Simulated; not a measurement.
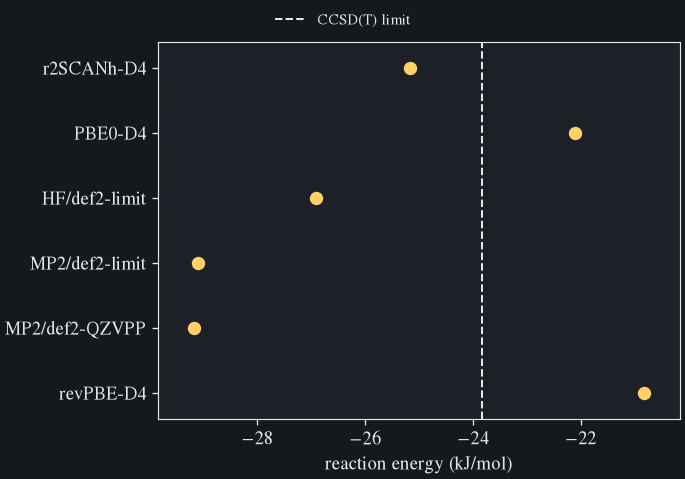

Electronic reaction energy of CH₇BOSi (B[SiH2]OC) → CH₇BOSi (BCO[SiH3]) (SMILES in brackets) at several levels (functionals in def2-TZVPP unless a basis is named), isolated molecules at PBE0-D4 triple-zeta geometries, minima by their frequencies, no zero-point or thermal terms. The line is frozen-core CCSD(T) at the basis limit (MP2 extrapolated from triple and quadruple zeta, plus CCSD(T) less MP2 in a smaller set). The distance of MP2/def2-QZVPP to the limit includes basis error.

### What range do the values span, the line included?

From −29.2 kJ/mol (MP2/def2-QZVPP) to −20.8 kJ/mol (revPBE-D4).

### Give the values.

| level | kJ/mol | less CCSD(T) limit |
| --- | --- | --- |
| r2SCANh-D4 | −25.2 | −1.3 |
| PBE0-D4 | −22.1 | 1.7 |
| HF/def2-limit | −26.9 | −3.1 |
| MP2/def2-limit | −29.1 | −5.3 |
| MP2/def2-QZVPP | −29.2 | −5.3 |
| revPBE-D4 | −20.8 | 3.0 |
| CCSD(T) limit | −23.8 | 0.0 |

Note: one conformer of each flexible molecule.
